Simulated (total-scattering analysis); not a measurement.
# Cooling Ni: from the melt to an amorphous solid

The plot shows three simulated samples of Ni that differ in temperature. The method: classical molecular dynamics, ADP Ni potential (Mishin, Mehl and Papaconstantopoulos, Acta Mater. 53, 4029 (2005)). Each curve is an average over some 8 ps. The melt was made from a random start and cooled at 50 K/ps.

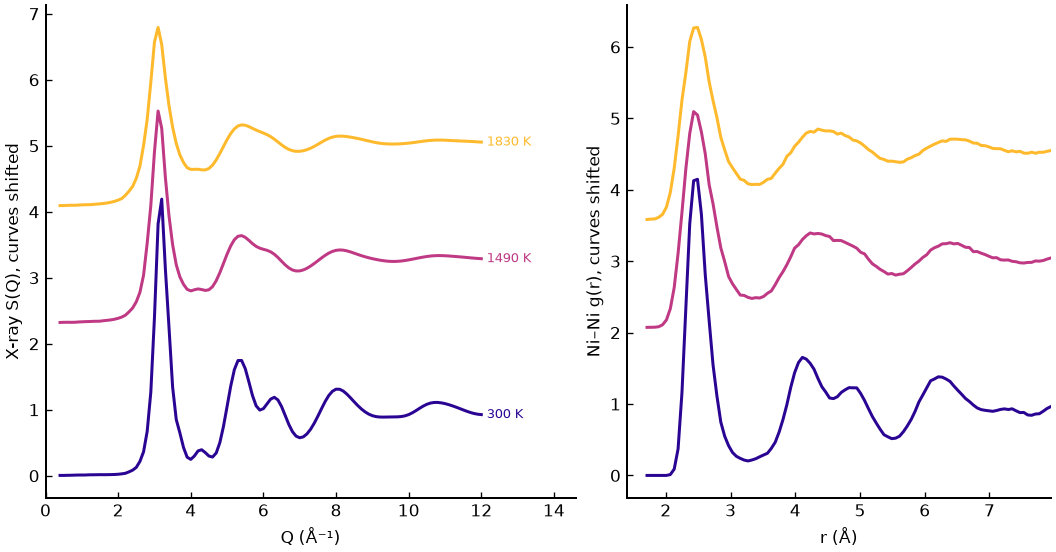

```
temperature (K)  density (g/cm³)  highest peak of S(Q) (Å⁻¹)  S there  Ni–Ni distance (Å)  Ni around Ni up to 3.4 Å
            300             8.68                        3.17     4.26                2.46                      13.5
           1490             8.12                        3.12     3.25                2.45                      13.2
           1830             7.87                        3.09     2.73                2.46                      12.9
```

On cooling from 1830 to 300 K the highest peak of S(Q) grows from 2.73 to 4.26: the colder the sample, the sharper its local order. The hottest sample is 9.3 % less dense than the coldest. At 300 K the atoms hardly diffuse any more, yet the curve still looks like a liquid's: broad waves and no sharp lines. That is what marks an amorphous solid. So fast a quench leaves no time for crystals; at ordinary rates they may well form.

The run (LAMMPS, dynamics of 44894 steps in all, Ni, 600 atoms) took 76 s on 1 thread of AMD EPYC 9R45 (Zen 5), shared host.
